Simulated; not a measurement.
# VNiP: one candidate structure, part 2 of 4

Where does VNiP go from the start given, matlockite type (P4/nmm, No. 129)?

DFT PBE, scalar-relativistic, plane waves, PAW. The steps go on from the part before.

**3. Coarse relaxation**

Input file input.yaml:

```yaml
crystal:
  lattice:
    - [3.3636096334, 0.0, 0.0]
    - [0.0, 3.3636096334, 0.0]
    - [0.0, 0.0, 5.919533548]
  atoms:
    - { symbol: V, position: [0.5, 0.0, 0.2055] }
    - { symbol: V, position: [0.0, 0.5, 0.7945] }
    - { symbol: Ni, position: [0.5, 0.0, 0.6485] }
    - { symbol: Ni, position: [0.0, 0.5, 0.3515] }
    - { symbol: P, position: [0.0, 0.0, 0.0] }
    - { symbol: P, position: [0.5, 0.5, 0.0] }
basis:
  ecutwfc: 420
kpoints:
  mp_grid: { grid: [6, 6, 4] }
hamiltonian:
  xc: pbe
scf:
  occupations: { method: gaussian, width: 0.1 }
  lower_state_search: "off"
output:
  forces: true
  stress: true
  eigenvalues: true
relax:
  adjacent_minimum: "off"
  f_tol: 0.04
  max_steps: 70
  cell: { stress_tol: 0.4 }
```

Launch:

```console
$ dft run input.yaml --threads 1 --pin off --max-ram 2560MiB --backend cpu --events-out ev --progress --plain --runs-dir out
```

The log of the run:

```text
Warning: RAYON_NUM_THREADS=1 ignored (pool sized by the plan → 1); use --threads N
Engine: dft, aarch64-unknown-linux-gnu
Pseudopotentials: kind: paw
Pseudopotential: V, paw, valence charge 13, recommended cutoff 420 eV (normal), V.paw
Pseudopotential: Ni, paw, valence charge 18, recommended cutoff 420 eV (normal), Ni.paw
Pseudopotential: P, paw, valence charge 5, recommended cutoff 420 eV (normal), P.paw
Functional definition: PBE
  parameter kappa = 0.804
  parameter beta = 0.06672455060314922
  exchange = pbe_x(kappa = kappa, mu = beta*pi^2/3)
  correlation = pbe_c(beta = beta)
Crystal: 6 atoms, lattice volume = 66.973 Å³
Basis set: ecut = 420 eV, 1307 PW (Γ), exchange–correlation on 48×48×80 points (8 copies of the dense FFT grid, shifted against one another)
Bands: 44, of which v1, the nominal top of the filled ones, is band 36 counted from 1 (35 counted from 0)
Symmetry: 16 space group operations
Space group: P4/nmm (ITA 129), of the structure as read, at distance tolerance 4.1e-5 Å
k-points: 30 of 144
Non-local potential: V, projectors of the file, l = 0: 3, l = 1: 2, l = 2: 3, l = 3: 1
Non-local potential: Ni, projectors of the file, l = 0: 3, l = 1: 2, l = 2: 3, l = 3: 1
Non-local potential: P, projectors of the file, l = 0: 2, l = 1: 2, l = 2: 2
PAW form: soft (Blöchl's): semilocal exchange-correlation on the pseudo side does not see the compensation charge
PAW one-centre angular grid: V, 590 points (default); XC on 64 Gauss nodes
PAW one-centre angular grid: Ni, 590 points (default); XC on 64 Gauss nodes
PAW one-centre angular grid: P, 110 points (default); XC on 64 Gauss nodes
Initial density: superposition of atomic densities (neutral atoms: chi_scale 0, normalization atom), corrected by the library's trained network
Initial wavefunctions: pseudopotential atomic-orbital guess
Functional: x = pbe(κ = 0.804, μ = 0.2195149727645171), c = pbe(β = 0.06672455060314922)
SCF iter   1: F=—  HF=-19009.863253 eV  |F-HF|=—  |Δ(HF+E_count)|=         —  Δρ=3.94e-2  dr2=1.28e0  ethr=1.77e-3  ⟨swp⟩=5.6  Hψ=5032  notcnv=0
preconditioner: auto → Kerker (q_TF=auto, 2.761 Å⁻¹)  [metal: Δε(μ)=0.019 eV  Ē_g=5.911 eV  σ=0.100 eV  W_gap=0.11  n_scr=20 (ndim 8)  ℏωp=28.7 eV  f_vac=0.000  D(μ)=3.93/eV (n_scr^D=38)]
SCF iter   2: F=—  HF=-19009.790041 eV  |F-HF|=—  |Δ(HF+E_count)|=   7.32e-2  Δρ=1.82e-2  dr2=4.12e-1  ethr=1.77e-3  ⟨swp⟩=2.0  Hψ=1669  notcnv=0  defer=15
SCF iter   3: F=—  HF=-19009.760622 eV  |F-HF|=—  |Δ(HF+E_count)|=   2.94e-2  Δρ=3.26e-3  dr2=1.93e-2  ethr=5.72e-4  ⟨swp⟩=1.9  Hψ=1357  notcnv=0  defer=57
SCF iter   4: F=—  HF=-19009.759609 eV  |F-HF|=—  |Δ(HF+E_count)|=   1.01e-3  Δρ=1.51e-3  dr2=1.03e-3  ethr=2.68e-5  ⟨swp⟩=2.0  Hψ=1531  notcnv=0  defer=57
SCF iter   5: F=—  HF=-19009.759518 eV  |F-HF|=—  |Δ(HF+E_count)|=   9.06e-5  Δρ=4.95e-4  dr2=1.84e-4  ethr=1.43e-6  ⟨swp⟩=2.0  Hψ=1697  notcnv=0  defer=57
SCF iter   6: F=—  HF=-19009.759498 eV  |F-HF|=—  |Δ(HF+E_count)|=   2.03e-5  Δρ=1.05e-4  dr2=1.09e-5  ethr=2.56e-7  ⟨swp⟩=2.0  Hψ=1776  notcnv=0  defer=57
SCF iter   7: F=—  HF=-19009.759510 eV  |F-HF|=—  |Δ(HF+E_count)|=   1.28e-5  Δρ=3.64e-5  dr2=6.07e-7  ethr=1.51e-8  ⟨swp⟩=2.0  Hψ=1907  notcnv=0  defer=60
SCF iter   8: F=—  HF=-19009.759510 eV  |F-HF|=—  |Δ(HF+E_count)|=   2.53e-8  Δρ=1.81e-5  dr2=2.47e-7  ethr=1.39e-10  ⟨swp⟩=10.1  Hψ=5936  notcnv=0
SCF iter   9: F=-19009.759510 eV  HF=-19009.759510 eV  |F-HF|=9.90e-10  |Δ(HF+E_count)|=   9.60e-9  Δρ=2.86e-6  dr2=3.58e-9  ethr=1.39e-10  ⟨swp⟩=3.0  Hψ=4821  notcnv=0
SCF 1 converged in 9 iterations: F = -19009.759510 eV  dr2 = 3.58e-9
relax step   1: F+E_penalty+E_count = -19009.75951045 eV  Δ(F+E_penalty+E_count) = +0.000e0 eV  max|allowed force component| = 1.171e1 eV/Å  Δτ_max = 0.0000 Å  P = +65.090 GPa  Ω = 66.973 Å³  (9 SCF iters, dr2 threshold 1.00e-7 eV, accepted)
Crystal: 6 atoms, lattice volume = 72.571 Å³
Basis set: ecut = 420 eV, 1409 PW (Γ), exchange–correlation on 48×48×80 points (8 copies of the dense FFT grid, shifted against one another)
Initial density: handed on by an earlier stage of this run
Initial wavefunctions: those handed on with the density
SCF iter   1: F=—  HF=-19015.952877 eV  |F-HF|=—  |Δ(HF+E_count)|=         —  Δρ=9.82e-2  dr2=1.35e1  ethr=3.10e-3  ⟨swp⟩=7.3  Hψ=5121  notcnv=0
preconditioner: auto → Kerker (q_TF=auto, 2.725 Å⁻¹)  [metal: Δε(μ)=0.004 eV  Ē_g=5.672 eV  σ=0.100 eV  W_gap=0.02  n_scr=20 (ndim 8)  ℏωp=27.6 eV  f_vac=0.000  D(μ)=3.47/eV (n_scr^D=36)]
SCF iter   2: F=—  HF=-19015.117901 eV  |F-HF|=—  |Δ(HF+E_count)|=   8.35e-1  Δρ=3.74e-2  dr2=3.72e0  ethr=3.10e-3  ⟨swp⟩=2.1  Hψ=1730  notcnv=0  defer=60
SCF iter   3: F=—  HF=-19014.699691 eV  |F-HF|=—  |Δ(HF+E_count)|=   4.18e-1  Δρ=9.35e-3  dr2=2.17e-1  ethr=3.10e-3  ⟨swp⟩=2.2  Hψ=1900  notcnv=0  defer=60
SCF iter   4: F=—  HF=-19014.674883 eV  |F-HF|=—  |Δ(HF+E_count)|=   2.48e-2  Δρ=1.13e-2  dr2=7.67e-2  ethr=3.02e-4  ⟨swp⟩=2.5  Hψ=2110  notcnv=0  defer=60
SCF iter   5: F=—  HF=-19014.667924 eV  |F-HF|=—  |Δ(HF+E_count)|=   6.96e-3  Δρ=2.70e-3  dr2=1.39e-2  ethr=1.06e-4  ⟨swp⟩=2.0  Hψ=1776  notcnv=0  defer=60
SCF iter   6: F=—  HF=-19014.666561 eV  |F-HF|=—  |Δ(HF+E_count)|=   1.36e-3  Δρ=2.00e-3  dr2=5.75e-3  ethr=1.93e-5  ⟨swp⟩=1.2  Hψ=1294  notcnv=0  defer=60
SCF iter   7: F=—  HF=-19014.666076 eV  |F-HF|=—  |Δ(HF+E_count)|=   4.85e-4  Δρ=4.85e-4  dr2=1.63e-4  ethr=7.99e-6  ⟨swp⟩=1.7  Hψ=1387  notcnv=0  defer=60
SCF iter   8: F=—  HF=-19014.666118 eV  |F-HF|=—  |Δ(HF+E_count)|=   4.20e-5  Δρ=1.78e-4  dr2=2.47e-5  ethr=2.27e-7  ⟨swp⟩=2.0  Hψ=1986  notcnv=0  defer=60
SCF iter   9: F=-19014.666116 eV  HF=-19014.666116 eV  |F-HF|=1.45e-7  |Δ(HF+E_count)|=   1.98e-6  Δρ=2.28e-5  dr2=2.78e-7  ethr=8.33e-10  ⟨swp⟩=10.0  Hψ=6622  notcnv=0
SCF 2 converged in 9 iterations: F = -19014.666116 eV  dr2 = 2.78e-7
relax step   2: F+E_penalty+E_count = -19014.66611626 eV  Δ(F+E_penalty+E_count) = -4.907e0 eV  max|allowed force component| = 4.557e0 eV/Å  Δτ_max = 0.1944 Å  P = +19.900 GPa  Ω = 72.571 Å³  energy of the carried Pulay correction = -2.983e-3 eV  (9 SCF iters, dr2 threshold 6.00e-7 eV, accepted)
Crystal: 6 atoms, lattice volume = 74.835 Å³
Basis set: ecut = 420 eV, 1465 PW (Γ), exchange–correlation on 48×48×80 points (8 copies of the dense FFT grid, shifted against one another)
SCF iter   1: F=—  HF=-19016.497266 eV  |F-HF|=—  |Δ(HF+E_count)|=         —  Δρ=4.72e-2  dr2=4.23e0  ethr=3.10e-3  ⟨swp⟩=6.5  Hψ=5550  notcnv=0
preconditioner: auto → Kerker (q_TF=auto, 2.711 Å⁻¹)  [metal: Δε(μ)=0.026 eV  Ē_g=5.338 eV  σ=0.100 eV  W_gap=0.15  n_scr=28 (ndim 8)  ℏωp=27.1 eV  f_vac=0.000  D(μ)=3.10/eV (n_scr^D=28)]
SCF iter   2: F=—  HF=-19016.241858 eV  |F-HF|=—  |Δ(HF+E_count)|=   2.55e-1  Δρ=2.27e-2  dr2=1.56e0  ethr=3.10e-3  ⟨swp⟩=2.0  Hψ=1702  notcnv=0  defer=39
SCF iter   3: F=—  HF=-19016.061758 eV  |F-HF|=—  |Δ(HF+E_count)|=   1.80e-1  Δρ=7.85e-3  dr2=8.92e-2  ethr=2.17e-3  ⟨swp⟩=2.1  Hψ=1905  notcnv=0  defer=55
SCF iter   4: F=—  HF=-19016.049306 eV  |F-HF|=—  |Δ(HF+E_count)|=   1.25e-2  Δρ=5.41e-3  dr2=1.75e-2  ethr=1.24e-4  ⟨swp⟩=2.1  Hψ=2621  notcnv=0  defer=56
SCF iter   5: F=—  HF=-19016.047240 eV  |F-HF|=—  |Δ(HF+E_count)|=   2.07e-3  Δρ=1.10e-3  dr2=1.53e-3  ethr=2.43e-5  ⟨swp⟩=2.1  Hψ=1491  notcnv=0  defer=56
SCF iter   6: F=—  HF=-19016.047127 eV  |F-HF|=—  |Δ(HF+E_count)|=   1.13e-4  Δρ=5.75e-4  dr2=3.45e-4  ethr=2.13e-6  ⟨swp⟩=2.5  Hψ=2031  notcnv=0  defer=56
SCF iter   7: F=—  HF=-19016.047110 eV  |F-HF|=—  |Δ(HF+E_count)|=   1.67e-5  Δρ=1.52e-4  dr2=1.57e-5  ethr=4.80e-7  ⟨swp⟩=1.8  Hψ=1543  notcnv=0  defer=56
SCF iter   8: F=—  HF=-19016.047107 eV  |F-HF|=—  |Δ(HF+E_count)|=   2.88e-6  Δρ=8.20e-5  dr2=4.93e-6  ethr=2.17e-8  ⟨swp⟩=2.0  Hψ=2197  notcnv=0  defer=56
SCF iter   9: F=-19016.047107 eV  HF=-19016.047107 eV  |F-HF|=2.62e-8  |Δ(HF+E_count)|=   2.20e-7  Δρ=1.07e-5  dr2=7.37e-8  ethr=8.33e-10  ⟨swp⟩=9.0  Hψ=5812  notcnv=0
SCF 3 converged in 9 iterations: F = -19016.047107 eV  dr2 = 7.37e-8
relax step   3: F+E_penalty+E_count = -19016.04710704 eV  Δ(F+E_penalty+E_count) = -1.381e0 eV  max|allowed force component| = 1.085e0 eV/Å  Δτ_max = 0.1147 Å  P = +4.645 GPa  Ω = 74.835 Å³  energy of the carried Pulay correction = -4.123e-3 eV  (9 SCF iters, dr2 threshold 6.00e-7 eV, accepted)
[... from here on, the SCF cycles and remarks between the steps are left out ...]
relax step   4: F+E_penalty+E_count = -19016.48068602 eV  Δ(F+E_penalty+E_count) = -4.336e-1 eV  max|allowed force component| = 3.730e-1 eV/Å  Δτ_max = 0.1156 Å  P = -2.222 GPa  Ω = 77.154 Å³  energy of the carried Pulay correction = -5.254e-3 eV  (7 SCF iters, dr2 threshold 6.00e-7 eV, accepted)
relax step   5: F+E_penalty+E_count = -19016.64660485 eV  Δ(F+E_penalty+E_count) = -1.659e-1 eV  max|allowed force component| = 3.409e-1 eV/Å  Δτ_max = 0.0967 Å  P = -4.898 GPa  Ω = 77.567 Å³  energy of the carried Pulay correction = -5.452e-3 eV  (7 SCF iters, dr2 threshold 6.00e-7 eV, accepted)
relax step   6: F+E_penalty+E_count = -19016.68313970 eV  Δ(F+E_penalty+E_count) = -3.653e-2 eV  max|allowed force component| = 2.831e-1 eV/Å  Δτ_max = 0.0065 Å  P = -2.612 GPa  Ω = 76.346 Å³  energy of the carried Pulay correction = -4.864e-3 eV  (6 SCF iters, dr2 threshold 6.00e-7 eV, accepted)
relax step   7: F+E_penalty+E_count = -19016.69340307 eV  Δ(F+E_penalty+E_count) = -1.026e-2 eV  max|allowed force component| = 1.527e-1 eV/Å  Δτ_max = 0.0096 Å  P = +0.966 GPa  Ω = 74.970 Å³  energy of the carried Pulay correction = -4.190e-3 eV  (6 SCF iters, dr2 threshold 6.00e-7 eV, accepted)
relax step   8: F+E_penalty+E_count = -19016.69680861 eV  Δ(F+E_penalty+E_count) = -3.406e-3 eV  max|allowed force component| = 3.923e-2 eV/Å  Δτ_max = 0.0126 Å  P = -0.084 GPa  Ω = 75.300 Å³  energy of the carried Pulay correction = -4.353e-3 eV  (6 SCF iters, dr2 threshold 6.00e-7 eV, accepted)
relax step   9: F+E_penalty+E_count = -19016.79113208 eV  Δ(F+E_penalty+E_count) = -9.432e-2 eV  max|allowed force component| = 6.621e-2 eV/Å  Δτ_max = 0.0000 Å  P = +1.811 GPa  Ω = 75.300 Å³  stress off target by 4.90e0 GPa  SCF on the basis re-selected at this cell (its energy is not comparable with the rows above)  (7 SCF iters)
relax step  10: F+E_penalty+E_count = -19016.81150408 eV  Δ(F+E_penalty+E_count) = -2.037e-2 eV  max|allowed force component| = 7.001e-3 eV/Å  Δτ_max = 0.0160 Å  P = +0.562 GPa  Ω = 75.748 Å³  energy of the carried Pulay correction = -2.245e-4 eV  (6 SCF iters, dr2 threshold 6.00e-7 eV, accepted)
relax step  11: F+E_penalty+E_count = -19016.81262441 eV  Δ(F+E_penalty+E_count) = -1.120e-3 eV  max|allowed force component| = 3.118e-3 eV/Å  Δτ_max = 0.0028 Å  P = +0.028 GPa  Ω = 75.962 Å³  energy of the carried Pulay correction = -3.260e-4 eV  (6 SCF iters, dr2 threshold 6.00e-7 eV, accepted)
iter 1 solved again at ethr=1.94e-6 eV; its pass at ethr=3.10e-3 eV (dr2=1.40e-3 eV) is discarded
SCF iter   1: F=—  HF=-19016.812676 eV  |F-HF|=—  |Δ(HF+E_count)|=         —  Δρ=3.54e-4  dr2=2.04e-6  ethr=1.94e-6  ⟨swp⟩=2.4  Hψ=7544  notcnv=0
eigensolver tolerance schedule: the retry pair's looser diagonalisation over-reported the residual by 684.32 of it (diagonalisation noise at 0.75 of the residual, at the tolerance the schedule requests for it); recorded, not acted on — ethr = c·dr2/N_el stays at c = 1.0e-1
preconditioner: auto → Kerker (q_TF=auto, 2.704 Å⁻¹)  [metal: Δε(μ)=0.018 eV  Ē_g=5.183 eV  σ=0.100 eV  W_gap=0.10  n_scr=26 (ndim 8)  ℏωp=26.9 eV  f_vac=0.000  D(μ)=2.80/eV (n_scr^D=16)]
SCF iter   2: F=—  HF=-19016.812906 eV  |F-HF|=—  |Δ(HF+E_count)|=   2.30e-4  Δρ=1.80e-4  dr2=5.34e-7  ethr=2.83e-9  ⟨swp⟩=2.2  Hψ=2390  notcnv=0
SCF iter   3: F=—  HF=-19016.812973 eV  |F-HF|=—  |Δ(HF+E_count)|=   6.69e-5  Δρ=2.06e-6  dr2=5.05e-9  ethr=7.42e-10  ⟨swp⟩=1.0  Hψ=1320  notcnv=0
iter 4 did not close the SCF: its close was put off for the readings that it lacked (scf_convergence_deferred on its scf_iter line)
SCF iter   4: F=-19016.812973 eV  HF=-19016.812973 eV  |F-HF|=7.09e-10  |Δ(HF+E_count)|=  1.53e-10  Δρ=8.27e-7  dr2=1.24e-9  ethr=7.02e-12  ⟨swp⟩=2.3  Hψ=2199  notcnv=0
iter 5 did not close the SCF: its close was put off for the readings that it lacked (scf_convergence_deferred on its scf_iter line)
SCF iter   5: F=-19016.812973 eV  HF=-19016.812973 eV  |F-HF|=5.13e-10  |Δ(HF+E_count)|=  2.91e-11  Δρ=7.24e-7  dr2=5.41e-10  ethr=1.73e-12  ⟨swp⟩=2.0  Hψ=1774  notcnv=0
SCF iter   6: F=-19016.812973 eV  HF=-19016.812973 eV  |F-HF|=2.55e-11  |Δ(HF+E_count)|=  4.00e-11  Δρ=1.95e-7  dr2=3.38e-11  ethr=1.00e-12  ⟨swp⟩=2.3  Hψ=3902  notcnv=0
SCF 12 converged in 6 iterations: F = -19016.812973 eV  dr2 = 3.38e-11
relax step  12: F+E_penalty+E_count = -19016.81297317 eV  Δ(F+E_penalty+E_count) = -3.488e-4 eV  max|allowed force component| = 2.927e-3 eV/Å  Δτ_max = 0.0000 Å  P = +0.022 GPa  Ω = 75.962 Å³  stress off target by 5.59e-2 GPa  SCF on the basis re-selected at this cell (its energy is not comparable with the rows above)  (6 SCF iters)
basis re-selected at this cell: Δ(F+E_penalty+E_count) = -3.488e-4 eV, ΔP = -0.006 GPa vs the last step (what re-selecting the basis moved, of the pressure what is left beyond the Pulay correction that the steps carried, after the strain that the cell walked since its last selection, with what the two solves' SCF thresholds leave and, on support functions, any second-order correction that the steps lacked; it is no measure of the basis error at this ecutwfc). This SCF's stress stands 5.59e-2 GPa from its target on what of the cell is left free (relax.cell.stress_tol is 4.00e-1 GPa) and its largest allowed force component is 2.93e-3 eV/Å (relax.f_tol is 4.00e-2 eV/Å): within both
SCF converged after 6 iterations
Free energy (F): -19016.812973 eV
Harris-Foulkes:  -19016.812973 eV  (|F-HF|=2.55e-11)
Internal energy: -19016.798966 eV  (E = F + TS)
E sigma→0 (E₀):  -19016.805970 eV
Entropy (-TS):   -0.014007 eV (-2.335 meV/atom)
Fermi energy:    15.391305 eV
--- Per-component energies (eV) ---
  E_band       = -912.552720
  E_kinetic    = 1391.223391
  E_local      = -12070.109472  (includes V_loc(G=0)·N_el)
  E_nonlocal   = 1247.764268
  E_hartree    = 5331.618818
  E_xc         = -558.044629
  E_vxc        = -677.123453  (∫ρ·V_xc dr)
  E_paw        = -6626.789718  (= ΣΔE_a)
  E_vpaw       = -1467.547309  (= ΣTr[D̂ρ^β])
  E_aug_tail   = 0.001537  (compensation charges beyond the density's cutoff)
  E_ewald      = -7732.463160
  E_smearing   = -0.014007  (= −TS)
  E_closure    = -0.000000  (closes the sum)
  Σ components = -19016.812973   (vs F -19016.812973, Δ=0.00e0)
--- Forces (eV/Å), atoms counted from 1 ---
  atom   1  V      0.00000000     0.00000000     0.00037873
  atom   2  V     -0.00000000     0.00000000    -0.00037873
  atom   3  Ni    -0.00000000     0.00000000     0.00292713
  atom   4  Ni     0.00000000     0.00000000    -0.00292713
  atom   5  P     -0.00000000     0.00000000    -0.00000000
  atom   6  P      0.00000000     0.00000000     0.00000000
  max |Σ_I F_I| component: 2.60e-18 eV/Å
--- Stress (GPa, compression-positive) ---
        0.005626      -0.000000      -0.000000
       -0.000000       0.005626      -0.000000
       -0.000000      -0.000000       0.055932
  P = ⅓ Tr σ = 0.0224 GPa (0.224 kbar)
--- Band table (eV; the first three rows and the last of 30) ---
  k-point 0: bands = ["-87.4517", "-87.4410", "-48.8095", "-48.8032", "-47.9868", "-47.9601", "-47.7976", "-47.7976", "-47.7553", "-47.7553", "-22.7166", "-22.6993", "-22.6258", "-22.6258", "-22.6246", "-22.6246", "-0.9027", "7.9283", "9.0135", "9.9416", "9.9416", "10.2079", "12.4614", "12.6562", "12.8272", "13.4195", "13.4415", "13.8034", "13.8501", "13.8501", "13.9389", "13.9389", "14.4140", "14.5184", "14.9810", "15.4982", "15.4982", "16.6144", "16.7107", "16.7107", "16.8679", "16.9324", "17.1918", "19.2937"]
  k-point 1: bands = ["-87.4517", "-87.4410", "-48.8096", "-48.8031", "-47.9868", "-47.9601", "-47.7976", "-47.7976", "-47.7553", "-47.7553", "-22.7149", "-22.7010", "-22.6259", "-22.6259", "-22.6245", "-22.6245", "-0.8978", "7.5358", "9.7398", "9.9476", "9.9476", "10.2462", "12.1485", "12.5310", "12.7857", "13.4458", "13.4950", "13.7883", "13.8002", "13.8002", "13.9831", "13.9831", "14.4382", "14.5079", "14.7781", "15.2876", "15.2876", "16.6510", "16.8382", "16.9248", "17.1028", "17.1028", "17.5278", "18.7515"]
  k-point 2: bands = ["-87.4517", "-87.4410", "-48.8098", "-48.8030", "-47.9868", "-47.9601", "-47.7976", "-47.7976", "-47.7553", "-47.7553", "-22.7126", "-22.7033", "-22.6259", "-22.6259", "-22.6245", "-22.6245", "-0.8929", "7.2969", "9.9535", "9.9535", "10.2890", "10.5445", "11.9132", "11.9956", "12.6369", "13.4501", "13.6795", "13.7633", "13.7633", "14.0156", "14.0156", "14.2206", "14.2402", "14.4813", "14.4974", "15.1351", "15.1351", "16.7088", "16.7872", "16.9176", "17.4753", "17.4753", "17.8953", "18.3062"]
  k-point 29: bands = ["-87.4460", "-87.4460", "-48.7946", "-48.7946", "-47.9744", "-47.9744", "-47.8071", "-47.8071", "-47.7537", "-47.7537", "-22.6926", "-22.6926", "-22.6894", "-22.6894", "-22.6893", "-22.6893", "4.3986", "4.3986", "6.3276", "6.3276", "11.6375", "11.6375", "12.0913", "12.0913", "13.2964", "13.2964", "13.4264", "13.4264", "13.7801", "13.7801", "14.3181", "14.3181", "14.4130", "14.4130", "14.6799", "14.6799", "16.8118", "16.8118", "16.8490", "16.8490", "17.0488", "17.0488", "19.9777", "19.9777"]
--- Relaxed structure (10 steps of the walk, 10 accepted, 2 SCFs on fresh bases) ---
  F+E_penalty+E_count = -19016.81297317 eV   max|allowed force component| = 2.927e-3 eV/Å   (the final SCF, on the basis selected at the relaxed cell)
  cell:  # Å, volume = 75.9623 Å³
    - [3.261625565946148, -3.688883395484363e-34, 0.0]
    - [5.88227352252912e-34, 3.261625565946148, 0.0]
    - [0.0, 0.0, 7.140523537963637]
  atoms:
    - { symbol: V, position: [0.49999999999999994, 1.267425963063649e-35, 0.24838991532950952] }
    - { symbol: V, position: [-2.944901502412595e-35, 0.49999999999999994, 0.7516100846704904] }
    - { symbol: Ni, position: [0.49999999999999994, 1.9384161788032353e-36, 0.5878535642735999] }
    - { symbol: Ni, position: [-3.056733205035855e-36, 0.49999999999999994, 0.41214643572640003] }
    - { symbol: P, position: [9.177655061949129e-35, -8.350100462536979e-36, 4.273656105872693e-19] }
    - { symbol: P, position: [0.49999999999999994, 0.49999999999999994, 4.2736561058726913e-19] }
```

It took 91 s on 1 thread of Arm Neoverse V1, shared host; peak memory 0.41 GiB.

Relaxation path:

| step | energy from step 1 (eV/cell) | largest force component (eV/Å) | pressure (GPa) | volume (Å³) |
| --- | --- | --- | --- | --- |
| 1 | 0.0000 | 11.7128 | 65.09 | 66.97 |
| 2 | -4.9066 | 4.5568 | 19.90 | 72.57 |
| 3 | -6.2876 | 1.0852 | 4.65 | 74.83 |
| 4 | -6.7212 | 0.3730 | -2.22 | 77.15 |
| 5 | -6.8871 | 0.3409 | -4.90 | 77.57 |
| 6 | -6.9236 | 0.2831 | -2.61 | 76.35 |
| 7 | -6.9339 | 0.1527 | 0.97 | 74.97 |
| 8 | -6.9373 | 0.0392 | -0.08 | 75.30 |
| 9 | -7.0316 | 0.0662 | 1.81 | 75.30 |
| 10 | -7.0520 | 0.0070 | 0.56 | 75.75 |
| 11 | -7.0531 | 0.0031 | 0.03 | 75.96 |
| 12 | -7.0535 | 0.0029 | 0.02 | 75.96 |

Step 1 is the start. Steps 9, 12 each repeat the geometry before them on a plane-wave basis chosen anew, so the energy can jump there without any move.

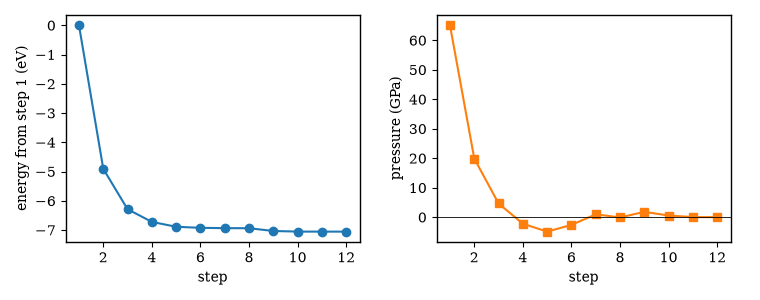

Energy and pressure along the relaxation.

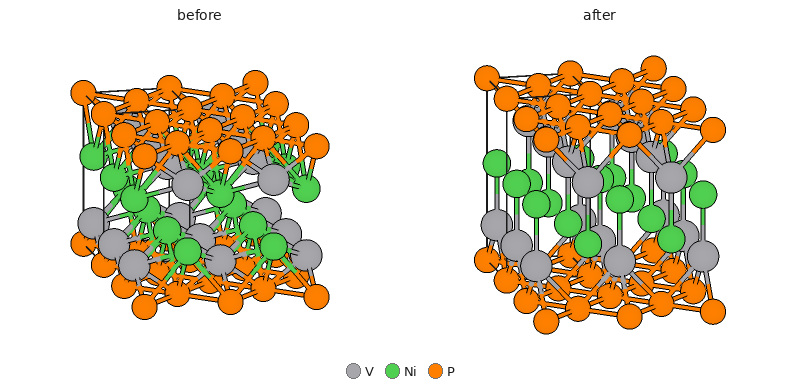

The structure before (left) and after (right) the relaxation, drawn at the same scale.

|  | before | after | change |
| --- | --- | --- | --- |
| a (Å) | 3.364 | 3.262 | -3.0 % |
| b (Å) | 3.364 | 3.262 | -3.0 % |
| c (Å) | 5.920 | 7.141 | +20.6 % |
| volume (Å³/atom) | 11.16 | 12.66 | +13.4 % |
| shortest distance (Å) | 2.076 | 2.306 | +11.1 % |
| space group (0.01 Å) | P4/nmm | P4/nmm | same |

The run keeps the 16 symmetry operations of the start, so it could not have lowered the symmetry.

[end of part 2 of 4]
